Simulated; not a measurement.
# Au: a trial structure relaxed

Where does Au go from the start given, dhcp type (P6_3/mmc, No. 194)?

Program: an electronic-structure code. Level of theory: DFT PBEsol, scalar-relativistic, plane waves, PAW. These are calculated values, not measurements.

### 1 The system as given

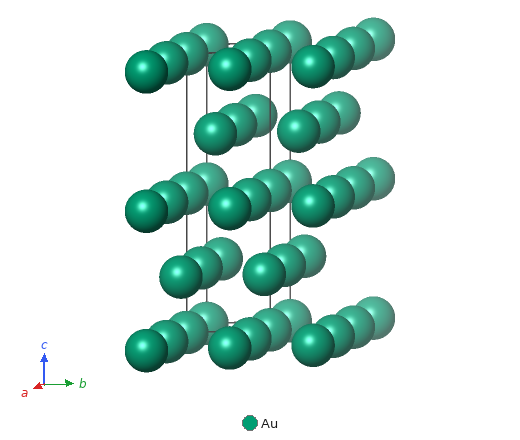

Start, viewed slightly off an axis; gold teal. 3×2×1 cells are drawn. Atoms on the faces are drawn again on the opposite ones.

As a file:

```
Au
1.0
     3.02944    0.00000    0.00000
    -1.51472    2.62357    0.00000
     0.00000    0.00000    9.77054
Au
4
Cartesian
  0.0000 0.0000 0.0000
  0.0000 0.0000 4.8853
  0.0000 1.7490 7.3279
  1.5147 0.8745 2.4426
```

### 2 Quick check of gap, pressure and forces

The input, input.yaml:

```yaml
crystal:
  lattice:
    - [3.0294384242, 0.0, 0.0]
    - [-1.5147192121, 2.6235706346, 0.0]
    - [0.0, 0.0, 9.770536847]
  atoms:
    - { symbol: Au, position: [0.0, 0.0, 0.0] }
    - { symbol: Au, position: [0.0, 0.0, 0.5] }
    - { symbol: Au, position: [0.3333333333, 0.6666666667, 0.75] }
    - { symbol: Au, position: [0.6666666667, 0.3333333333, 0.25] }
basis:
  ecutwfc: 420
kpoints:
  mp_grid: { grid: [6, 6, 2] }
hamiltonian:
  xc: pbesol
scf:
  occupations: { method: gaussian, width: 0.1 }
  lower_state_search: "off"
output:
  forces: true
  stress: true
  eigenvalues: true
```

Log, shortened:

```text
[...]
SCF converged after 6 iterations
Free energy (F): -52027.763443 eV
[...]
E sigma→0 (E₀):  -52027.756397 eV
Entropy (-TS):   -0.014092 eV (-3.523 meV/atom)
Fermi energy:    16.905893 eV
[...]
--- Forces (eV/Å), atoms counted from 1 ---
  atom   1  Au    -0.00000000     0.00000000     0.00000000
  atom   2  Au     0.00000000     0.00000000     0.00000000
  atom   3  Au    -0.00000000    -0.00000000     0.00000000
  atom   4  Au     0.00000000     0.00000000     0.00000000
[...]
--- Stress (GPa, compression-positive) ---
      -14.274717       0.000000       0.000000
        0.000000     -14.274717       0.000000
        0.000000       0.000000     -16.608204
  P = ⅓ Tr σ = -15.0525 GPa (-150.525 kbar)
--- Band table (eV; the first three rows and the last of 14) ---
[...]
```

Run time: 1.2 s. Hardware: 1 thread of an x86-64 CPU, shared host; peak memory 0.41 GiB.

The probe gives pressure -15.1 GPa, largest force 0.00 eV/Å, gap on this mesh none (metal). With stress or forces this large, a rough relaxation on a coarse mesh goes ahead of the careful one.

### 3 Coarse relaxation

input.yaml, as its differences from that of step 2:

```diff
@@ -23 +23,6 @@
   eigenvalues: true
+relax:
+  adjacent_minimum: "off"
+  f_tol: 0.04
+  max_steps: 70
+  cell: { stress_tol: 0.4 }
```

Log:

```text
Warning: RAYON_NUM_THREADS=1 ignored (pool sized by the plan → 1); use --threads N
Engine: dft, x86_64-unknown-linux-gnu
Pseudopotentials: kind: paw
Pseudopotential: Au, paw, valence charge 19, recommended cutoff 420 eV (normal), Au.paw
Functional definition: PBEsol
  exchange = pbesol_x
  correlation = pbesol_c
Crystal: 4 atoms, lattice volume = 77.656 Å³
Basis set: ecut = 420 eV, 1497 PW (Γ), exchange–correlation on 48×48×144 points (8 copies of the dense FFT grid, shifted against one another)
Bands: 46, of which v1, the nominal top of the filled ones, is band 38 counted from 1 (37 counted from 0)
Symmetry: 24 space group operations
Space group: P63/mmc (ITA 194), of the structure as read, at distance tolerance 4.3e-5 Å
k-points: 14 of 72
Non-local potential: Au, projectors of the file, l = 0: 3, l = 1: 2, l = 2: 2, l = 3: 1
PAW form: soft (Blöchl's): semilocal exchange-correlation on the pseudo side does not see the compensation charge
PAW frozen core: Au, regenerated for the run's functional, and the local potential with it (the file was generated under x = pbe(κ = 0.804, μ = 0.2195149727645171), c = pbe(β = 0.06672455060314922))
PAW one-centre angular grid: Au, 590 points (default); XC on 64 Gauss nodes
Initial density: superposition of atomic densities (neutral atoms: chi_scale 0, normalization atom), corrected by the library's trained network
Initial wavefunctions: pseudopotential atomic-orbital guess
Functional: x = pbesol(κ = 0.804, μ = 0.12345679012345678), c = pbesol(β = 0.046)
SCF iter   1: F=—  HF=-52027.769727 eV  |F-HF|=—  |Δ(HF+E_count)|=         —  Δρ=6.37e-3  dr2=3.06e-2  ethr=1.77e-3  ⟨swp⟩=6.1  Hψ=2115  notcnv=0  defer=12
preconditioner: auto → Resta (q_TF=auto, 2.719 Å⁻¹)  ε∞=9.0  [insulator: Δε(μ)=0.495 eV  Ē_g=9.861 eV  σ=0.100 eV  W_gap=0.81  n_scr=38 (ndim 8)  ℏωp=28.0 eV  f_vac=0.000  D(μ)=2.83/eV (n_scr^D=24)  ε∞_Penn≈9.0]
SCF iter   2: F=—  HF=-52027.765178 eV  |F-HF|=—  |Δ(HF+E_count)|=   4.55e-3  Δρ=2.92e-3  dr2=6.02e-3  ethr=4.03e-5  ⟨swp⟩=2.2  Hψ=1055  notcnv=0  defer=13
SCF iter   3: F=—  HF=-52027.763481 eV  |F-HF|=—  |Δ(HF+E_count)|=   1.70e-3  Δρ=5.20e-4  dr2=1.49e-4  ethr=7.92e-6  ⟨swp⟩=2.0  Hψ=844  notcnv=0  defer=13
SCF iter   4: F=—  HF=-52027.763473 eV  |F-HF|=—  |Δ(HF+E_count)|=   7.94e-6  Δρ=9.43e-5  dr2=4.53e-6  ethr=1.96e-7  ⟨swp⟩=2.9  Hψ=1200  notcnv=0  defer=13
SCF iter   5: F=—  HF=-52027.763443 eV  |F-HF|=—  |Δ(HF+E_count)|=   3.03e-5  Δρ=1.86e-5  dr2=3.03e-7  ethr=5.96e-9  ⟨swp⟩=2.4  Hψ=942  notcnv=0  defer=13
SCF iter   6: F=-52027.763443 eV  HF=-52027.763443 eV  |F-HF|=8.29e-10  |Δ(HF+E_count)|=   2.43e-8  Δρ=3.37e-6  dr2=7.71e-9  ethr=1.32e-10  ⟨swp⟩=9.0  Hψ=2606  notcnv=0
SCF 1 converged in 6 iterations: F = -52027.763443 eV  dr2 = 7.71e-9
relax step   1: F+E_penalty+E_count = -52027.76344263 eV  Δ(F+E_penalty+E_count) = +0.000e0 eV  max|allowed force component| = 2.776e-17 eV/Å  Δτ_max = 0.0000 Å  P = -15.053 GPa  Ω = 77.656 Å³  (6 SCF iters, dr2 threshold 1.00e-7 eV, accepted)
Crystal: 4 atoms, lattice volume = 67.844 Å³
Basis set: ecut = 420 eV, 1315 PW (Γ), exchange–correlation on 48×48×144 points (8 copies of the dense FFT grid, shifted against one another)
Initial density: handed on by an earlier stage of this run
Initial wavefunctions: those handed on with the density
iter 1 solved again at ethr=8.52e-5 eV; its pass at ethr=3.10e-3 eV (dr2=6.48e-2 eV) is discarded
SCF iter   1: F=—  HF=-52028.295775 eV  |F-HF|=—  |Δ(HF+E_count)|=         —  Δρ=9.75e-3  dr2=6.76e-2  ethr=8.52e-5  ⟨swp⟩=1.7  Hψ=2769  notcnv=0
preconditioner: auto → Resta (q_TF=auto, 2.780 Å⁻¹)  ε∞=8.4  [insulator: Δε(μ)=0.254 eV  Ē_g=11.000 eV  σ=0.100 eV  W_gap=0.79  n_scr=26 (ndim 8)  ℏωp=29.9 eV  f_vac=0.000  D(μ)=2.73/eV (n_scr^D=24)  ε∞_Penn≈8.4]
SCF iter   2: F=—  HF=-52028.279986 eV  |F-HF|=—  |Δ(HF+E_count)|=   1.58e-2  Δρ=5.27e-3  dr2=1.82e-2  ethr=8.52e-5  ⟨swp⟩=1.0  Hψ=644  notcnv=0
SCF iter   3: F=—  HF=-52028.274859 eV  |F-HF|=—  |Δ(HF+E_count)|=   5.13e-3  Δρ=8.63e-4  dr2=2.64e-4  ethr=2.40e-5  ⟨swp⟩=2.0  Hψ=879  notcnv=0
SCF iter   4: F=—  HF=-52028.274970 eV  |F-HF|=—  |Δ(HF+E_count)|=   1.10e-4  Δρ=1.25e-4  dr2=7.56e-6  ethr=3.47e-7  ⟨swp⟩=2.1  Hψ=1150  notcnv=0
iter 5 did not close the SCF: its close was put off for the readings that it lacked (scf_convergence_deferred on its scf_iter line)
SCF iter   5: F=-52028.274971 eV  HF=-52028.274971 eV  |F-HF|=9.02e-9  |Δ(HF+E_count)|=   1.32e-6  Δρ=2.30e-5  dr2=3.14e-7  ethr=9.94e-9  ⟨swp⟩=1.2  Hψ=671  notcnv=0
SCF iter   6: F=-52028.274971 eV  HF=-52028.274971 eV  |F-HF|=7.28e-11  |Δ(HF+E_count)|=   3.62e-8  Δρ=3.88e-6  dr2=7.80e-9  ethr=4.13e-10  ⟨swp⟩=3.0  Hψ=2075  notcnv=0
SCF 2 converged in 6 iterations: F = -52028.274971 eV  dr2 = 7.80e-9
relax step   2: F+E_penalty+E_count = -52028.27497094 eV  Δ(F+E_penalty+E_count) = -5.115e-1 eV  max|allowed force component| = 6.476e-17 eV/Å  Δτ_max = 0.0000 Å  P = +1.466 GPa  Ω = 67.844 Å³  energy of the carried Pulay correction = +2.189e-3 eV  (6 SCF iters, dr2 threshold 4.00e-7 eV, accepted)
Crystal: 4 atoms, lattice volume = 68.609 Å³
Basis set: ecut = 420 eV, 1339 PW (Γ), exchange–correlation on 48×48×144 points (8 copies of the dense FFT grid, shifted against one another)
iter 1 solved again at ethr=4.80e-7 eV; its pass at ethr=3.10e-3 eV (dr2=3.65e-4 eV) is discarded
SCF iter   1: F=—  HF=-52028.278204 eV  |F-HF|=—  |Δ(HF+E_count)|=         —  Δρ=7.87e-4  dr2=3.95e-4  ethr=4.80e-7  ⟨swp⟩=2.2  Hψ=2984  notcnv=0
preconditioner: auto → Resta (q_TF=auto, 2.775 Å⁻¹)  ε∞=8.4  [insulator: Δε(μ)=0.387 eV  Ē_g=10.953 eV  σ=0.100 eV  W_gap=0.79  n_scr=26 (ndim 8)  ℏωp=29.7 eV  f_vac=0.000  D(μ)=2.71/eV (n_scr^D=24)  ε∞_Penn≈8.4]
SCF iter   2: F=—  HF=-52028.278120 eV  |F-HF|=—  |Δ(HF+E_count)|=   8.43e-5  Δρ=4.37e-4  dr2=1.09e-4  ethr=4.80e-7  ⟨swp⟩=1.0  Hψ=644  notcnv=0
SCF iter   3: F=—  HF=-52028.278090 eV  |F-HF|=—  |Δ(HF+E_count)|=   2.96e-5  Δρ=6.59e-5  dr2=2.18e-6  ethr=1.44e-7  ⟨swp⟩=2.4  Hψ=918  notcnv=0
iter 4 did not close the SCF: its close was put off for the readings that it lacked (scf_convergence_deferred on its scf_iter line)
SCF iter   4: F=-52028.278090 eV  HF=-52028.278090 eV  |F-HF|=4.37e-10  |Δ(HF+E_count)|=   6.29e-8  Δρ=1.49e-5  dr2=8.70e-8  ethr=2.87e-9  ⟨swp⟩=2.3  Hψ=969  notcnv=0
iter 5 did not close the SCF: its close was put off for the readings that it lacked (scf_convergence_deferred on its scf_iter line)
SCF iter   5: F=-52028.278091 eV  HF=-52028.278091 eV  |F-HF|=1.71e-9  |Δ(HF+E_count)|=   1.24e-8  Δρ=2.73e-6  dr2=4.67e-9  ethr=1.14e-10  ⟨swp⟩=2.7  Hψ=1182  notcnv=0
SCF iter   6: F=-52028.278091 eV  HF=-52028.278091 eV  |F-HF|=1.46e-11  |Δ(HF+E_count)|=  3.93e-10  Δρ=3.91e-7  dr2=9.53e-11  ethr=6.15e-12  ⟨swp⟩=1.6  Hψ=1797  notcnv=0
SCF 3 converged in 6 iterations: F = -52028.278091 eV  dr2 = 9.53e-11
relax step   3: F+E_penalty+E_count = -52028.27809050 eV  Δ(F+E_penalty+E_count) = -3.120e-3 eV  max|allowed force component| = 1.850e-17 eV/Å  Δτ_max = 0.0000 Å  P = -0.482 GPa  Ω = 68.609 Å³  energy of the carried Pulay correction = +2.010e-3 eV  (6 SCF iters, dr2 threshold 4.00e-7 eV, accepted)
Crystal: 4 atoms, lattice volume = 68.463 Å³
iter 1 solved again at ethr=5.74e-8 eV; its pass at ethr=3.10e-3 eV (dr2=4.37e-5 eV) is discarded
SCF iter   1: F=—  HF=-52028.278604 eV  |F-HF|=—  |Δ(HF+E_count)|=         —  Δρ=1.90e-4  dr2=1.63e-5  ethr=5.74e-8  ⟨swp⟩=3.0  Hψ=2686  notcnv=0
preconditioner: auto → Resta (q_TF=auto, 2.776 Å⁻¹)  ε∞=8.4  [insulator: Δε(μ)=0.386 eV  Ē_g=10.966 eV  σ=0.100 eV  W_gap=0.79  n_scr=26 (ndim 8)  ℏωp=29.8 eV  f_vac=0.000  D(μ)=2.71/eV (n_scr^D=24)  ε∞_Penn≈8.4]
SCF iter   2: F=—  HF=-52028.278601 eV  |F-HF|=—  |Δ(HF+E_count)|=   2.90e-6  Δρ=1.06e-4  dr2=4.51e-6  ethr=2.15e-8  ⟨swp⟩=1.0  Hψ=644  notcnv=0
iter 3 did not close the SCF: its close was put off for the readings that it lacked (scf_convergence_deferred on its scf_iter line)
SCF iter   3: F=-52028.278600 eV  HF=-52028.278600 eV  |F-HF|=1.35e-8  |Δ(HF+E_count)|=   9.23e-7  Δρ=1.34e-5  dr2=8.92e-8  ethr=5.93e-9  ⟨swp⟩=2.4  Hψ=926  notcnv=0
iter 4 did not close the SCF: its close was put off for the readings that it lacked (scf_convergence_deferred on its scf_iter line)
SCF iter   4: F=-52028.278600 eV  HF=-52028.278600 eV  |F-HF|=6.55e-11  |Δ(HF+E_count)|=  5.09e-10  Δρ=3.37e-6  dr2=4.23e-9  ethr=1.17e-10  ⟨swp⟩=2.1  Hψ=862  notcnv=0
iter 5 did not close the SCF: its close was put off for the readings that it lacked (scf_convergence_deferred on its scf_iter line)
SCF iter   5: F=-52028.278600 eV  HF=-52028.278600 eV  |F-HF|=0.00e0  |Δ(HF+E_count)|=  4.15e-10  Δρ=4.55e-7  dr2=1.10e-10  ethr=5.57e-12  ⟨swp⟩=2.4  Hψ=1006  notcnv=0
SCF iter   6: F=-52028.278600 eV  HF=-52028.278600 eV  |F-HF|=7.28e-12  |Δ(HF+E_count)|=  7.28e-12  Δρ=6.93e-8  dr2=2.63e-12  ethr=1.00e-12  ⟨swp⟩=1.2  Hψ=1390  notcnv=0
SCF 4 converged in 6 iterations: F = -52028.278600 eV  dr2 = 2.63e-12
relax step   4: F+E_penalty+E_count = -52028.27859973 eV  Δ(F+E_penalty+E_count) = -5.092e-4 eV  max|allowed force component| = 6.361e-18 eV/Å  Δτ_max = 0.0000 Å  P = -0.097 GPa  Ω = 68.463 Å³  energy of the carried Pulay correction = +2.045e-3 eV  (6 SCF iters, dr2 threshold 4.00e-7 eV, accepted)
Basis set: ecut = 420 eV, 1339 PW (Γ), exchange–correlation on 40×40×128 points (8 copies of the dense FFT grid, shifted against one another)
Initial wavefunctions: pseudopotential atomic-orbital guess (no wavefunctions were taken with the density)
iter 1 solved again at ethr=1.38e-8 eV; its pass at ethr=3.10e-3 eV (dr2=1.05e-5 eV) is discarded
SCF iter   1: F=—  HF=-52028.276235 eV  |F-HF|=—  |Δ(HF+E_count)|=         —  Δρ=2.84e-4  dr2=8.17e-6  ethr=1.38e-8  ⟨swp⟩=3.1  Hψ=3807  notcnv=0
preconditioner: auto → Resta (q_TF=auto, 2.776 Å⁻¹)  ε∞=8.4  [insulator: Δε(μ)=0.387 eV  Ē_g=10.967 eV  σ=0.100 eV  W_gap=0.79  n_scr=26 (ndim 8)  ℏωp=29.8 eV  f_vac=0.000  D(μ)=2.71/eV (n_scr^D=24)  ε∞_Penn≈8.4]
SCF iter   2: F=—  HF=-52028.276230 eV  |F-HF|=—  |Δ(HF+E_count)|=   4.40e-6  Δρ=1.46e-4  dr2=1.95e-6  ethr=1.07e-8  ⟨swp⟩=2.0  Hψ=1175  notcnv=0
SCF iter   3: F=—  HF=-52028.276206 eV  |F-HF|=—  |Δ(HF+E_count)|=   2.48e-5  Δρ=1.43e-5  dr2=1.72e-8  ethr=2.56e-9  ⟨swp⟩=3.0  Hψ=1177  notcnv=0
iter 4 did not close the SCF: its close was put off for the readings that it lacked (scf_convergence_deferred on its scf_iter line)
SCF iter   4: F=-52028.276206 eV  HF=-52028.276206 eV  |F-HF|=1.46e-11  |Δ(HF+E_count)|=   2.32e-8  Δρ=9.83e-7  dr2=4.05e-10  ethr=2.26e-11  ⟨swp⟩=2.5  Hψ=1099  notcnv=0
iter 5 did not close the SCF: its close was put off for the readings that it lacked (scf_convergence_deferred on its scf_iter line)
SCF iter   5: F=-52028.276206 eV  HF=-52028.276206 eV  |F-HF|=1.46e-11  |Δ(HF+E_count)|=  7.28e-11  Δρ=1.22e-7  dr2=4.09e-12  ethr=1.00e-12  ⟨swp⟩=2.1  Hψ=1069  notcnv=0
SCF iter   6: F=-52028.276206 eV  HF=-52028.276206 eV  |F-HF|=0.00e0  |Δ(HF+E_count)|=  1.46e-11  Δρ=2.61e-8  dr2=2.19e-13  ethr=1.00e-12  ⟨swp⟩=1.7  Hψ=1465  notcnv=0
SCF 5 converged in 6 iterations: F = -52028.276206 eV  dr2 = 2.19e-13
relax step   5: F+E_penalty+E_count = -52028.27620560 eV  Δ(F+E_penalty+E_count) = +2.394e-3 eV  max|allowed force component| = 1.735e-18 eV/Å  Δτ_max = 0.0000 Å  P = -0.091 GPa  Ω = 68.463 Å³  stress off target by 1.85e-1 GPa  SCF on the basis re-selected at this cell (its energy is not comparable with the rows above)  (6 SCF iters)
basis re-selected at this cell: Δ(F+E_penalty+E_count) = +2.394e-3 eV, ΔP = +0.005 GPa vs the last step (what re-selecting the basis moved, of the pressure what is left beyond the Pulay correction that the steps carried, after the strain that the cell walked since its last selection, with what the two solves' SCF thresholds leave and, on support functions, any second-order correction that the steps lacked; it is no measure of the basis error at this ecutwfc). The dense FFT grid was sized anew with the basis: this SCF ran on 20×20×64 points, the steps before it on 24×24×72, so part of this shift can come from that change (see relax.cell in the input reference). This SCF's stress stands 1.85e-1 GPa from its target on what of the cell is left free (relax.cell.stress_tol is 4.00e-1 GPa) and its largest allowed force component is 1.73e-18 eV/Å (relax.f_tol is 4.00e-2 eV/Å): within both
SCF converged after 6 iterations
Free energy (F): -52028.276206 eV
Harris-Foulkes:  -52028.276206 eV  (|F-HF|=0.00e0)
Internal energy: -52028.262655 eV  (E = F + TS)
E sigma→0 (E₀):  -52028.269430 eV
Entropy (-TS):   -0.013551 eV (-3.388 meV/atom)
Fermi energy:    20.147601 eV
--- Per-component energies (eV) ---
  E_band       = -848.225888
  E_kinetic    = 2418.775534
  E_local      = -6853.730184  (includes V_loc(G=0)·N_el)
  E_nonlocal   = 310.737537
  E_hartree    = 2914.494050
  E_xc         = -906.294341
  E_vxc        = -1098.382508  (∫ρ·V_xc dr)
  E_paw        = -38263.024791  (= ΣΔE_a)
  E_vpaw       = -1454.620049  (= ΣTr[D̂ρ^β])
  E_aug_tail   = 0.005661  (compensation charges beyond the density's cutoff)
  E_ewald      = -11650.464038
  E_core_change = 1.237916  (= ΣΔE_core)
  E_smearing   = -0.013551  (= −TS)
  E_closure    = 0.000000  (closes the sum)
  Σ components = -52028.276206   (vs F -52028.276206, Δ=0.00e0)
--- Forces (eV/Å), atoms counted from 1 ---
  atom   1  Au     0.00000000     0.00000000    -0.00000000
  atom   2  Au     0.00000000     0.00000000     0.00000000
  atom   3  Au     0.00000000     0.00000000     0.00000000
  atom   4  Au     0.00000000     0.00000000     0.00000000
  max |Σ_I F_I| component: 2.31e-18 eV/Å
--- Stress (GPa, compression-positive) ---
       -0.044635       0.000000       0.000000
        0.000000      -0.044635       0.000000
        0.000000       0.000000      -0.184989
  P = ⅓ Tr σ = -0.0914 GPa (-0.914 kbar)
--- Band table (eV; the first three rows and the last of 14) ---
  k-point 0: bands = ["-85.1361", "-85.1342", "-85.1123", "-85.1105", "-36.6725", "-36.5649", "-36.5467", "-36.4696", "-36.4696", "-36.4589", "-36.4589", "-36.4374", "-36.4346", "-36.4346", "-36.4238", "-36.4238", "10.4415", "12.3329", "12.3602", "13.0954", "15.5898", "15.5898", "15.5934", "15.6058", "15.6200", "15.6200", "15.8355", "15.9996", "15.9996", "16.0258", "16.0258", "16.8217", "16.8217", "17.2969", "17.2969", "17.7168", "17.7168", "18.3522", "18.3522", "19.5131", "23.7155", "31.9213", "32.1593", "34.4008", "34.5028", "35.5298"]
  k-point 1: bands = ["-85.1352", "-85.1352", "-85.1113", "-85.1113", "-36.6387", "-36.6387", "-36.4720", "-36.4720", "-36.4651", "-36.4651", "-36.4651", "-36.4651", "-36.4284", "-36.4284", "-36.4284", "-36.4284", "11.0007", "11.0007", "13.0733", "13.0733", "15.6553", "15.6553", "15.7354", "15.7354", "15.7354", "15.7354", "15.8218", "15.8218", "15.8218", "15.8218", "17.0886", "17.0886", "17.0886", "17.0886", "17.2515", "17.2515", "18.0638", "18.0638", "18.0638", "18.0638", "27.0191", "27.0191", "34.3581", "34.3581", "35.1474", "35.1474"]
  k-point 2: bands = ["-85.1340", "-85.1326", "-85.1107", "-85.1092", "-36.6545", "-36.5713", "-36.5588", "-36.5053", "-36.4816", "-36.4798", "-36.4683", "-36.4655", "-36.4574", "-36.4465", "-36.4440", "-36.4307", "11.2476", "13.0211", "13.0436", "13.6740", "14.9148", "15.1482", "15.3133", "15.3493", "15.5860", "15.8731", "16.0583", "16.1302", "16.2548", "16.4330", "16.4817", "16.5185", "16.5372", "16.7936", "17.4360", "17.6916", "18.0105", "18.0857", "18.4308", "22.0733", "23.6888", "31.9834", "32.3009", "32.9750", "34.0624", "34.1374"]
  k-point 13: bands = ["-85.1267", "-85.1267", "-85.1048", "-85.1048", "-36.6030", "-36.6030", "-36.5902", "-36.5902", "-36.5631", "-36.5631", "-36.5361", "-36.5361", "-36.4937", "-36.4937", "-36.4889", "-36.4889", "14.1036", "14.1036", "14.4188", "14.4188", "14.7975", "14.7975", "15.1148", "15.1148", "15.6713", "15.6713", "15.7135", "15.7135", "16.7800", "16.7800", "17.2722", "17.2722", "18.1124", "18.1124", "18.3093", "18.3093", "22.8092", "22.8092", "23.1798", "23.1798", "24.1006", "24.1006", "27.2886", "27.2886", "27.8958", "27.8958"]
--- Relaxed structure (4 steps of the walk, 4 accepted, 1 SCFs on fresh bases) ---
  F+E_penalty+E_count = -52028.27620560 eV   max|allowed force component| = 1.735e-18 eV/Å   (the final SCF, on the basis selected at the relaxed cell)
  cell:  # Å, volume = 68.4627 Å³
    - [2.9189441349346215, 0.0, 0.0]
    - [-1.4594720674673107, 2.527879773080975, 0.0]
    - [0.0, 0.0, 9.27836684736572]
  atoms:
    - { symbol: Au, position: [2.488277879375669e-35, -7.340873232087858e-35, 3.285268036864292e-36] }
    - { symbol: Au, position: [5.40207828581075e-35, -7.340873232087858e-35, 0.5] }
    - { symbol: Au, position: [0.33333333333333337, 0.6666666666666669, 0.7499999999999999] }
    - { symbol: Au, position: [0.6666666666666667, 0.33333333333333337, 0.25] }
```

Wall time 7.1 s (1 thread of an x86-64 CPU, shared host); peak memory 0.43 GiB.

The steps of the relaxation:

| step | energy from step 1 (eV/cell) | largest force component (eV/Å) | pressure (GPa) | volume (Å³) |
| --- | --- | --- | --- | --- |
| 1 | 0.0000 | 0.0000 | -15.05 | 77.66 |
| 2 | -0.5115 | 0.0000 | 1.47 | 67.84 |
| 3 | -0.5146 | 0.0000 | -0.48 | 68.61 |
| 4 | -0.5152 | 0.0000 | -0.10 | 68.46 |
| 5 | -0.5128 | 0.0000 | -0.09 | 68.46 |

Step 1 is the start. Step 5 repeats the geometry before it on a plane-wave basis chosen anew for that cell, so its energy need not be comparable with the rows above.

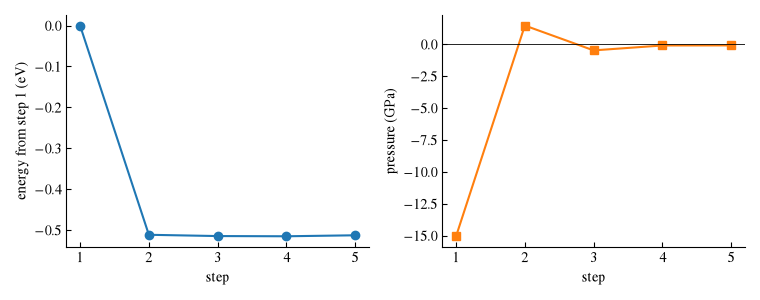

Energy and pressure along the relaxation.

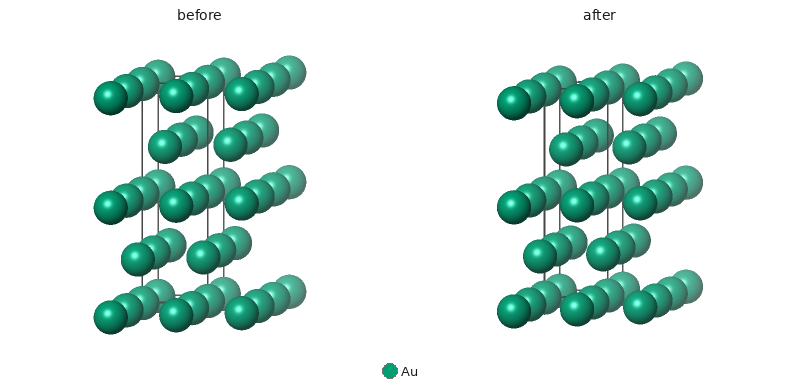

Before and after, at one scale.

|  | before | after | change |
| --- | --- | --- | --- |
| a (Å) | 3.029 | 2.919 | -3.6 % |
| b (Å) | 3.029 | 2.919 | -3.6 % |
| c (Å) | 9.771 | 9.278 | -5.0 % |
| volume (Å³/atom) | 19.41 | 17.12 | -11.8 % |
| shortest distance (Å) | 3.004 | 2.867 | -4.6 % |
| space group (0.01 Å) | P6_3/mmc | P6_3/mmc | same |

Forces and stress were held to the start's 24 operations: a distortion of lower symmetry was not tested.

[end of part 1 of 2]
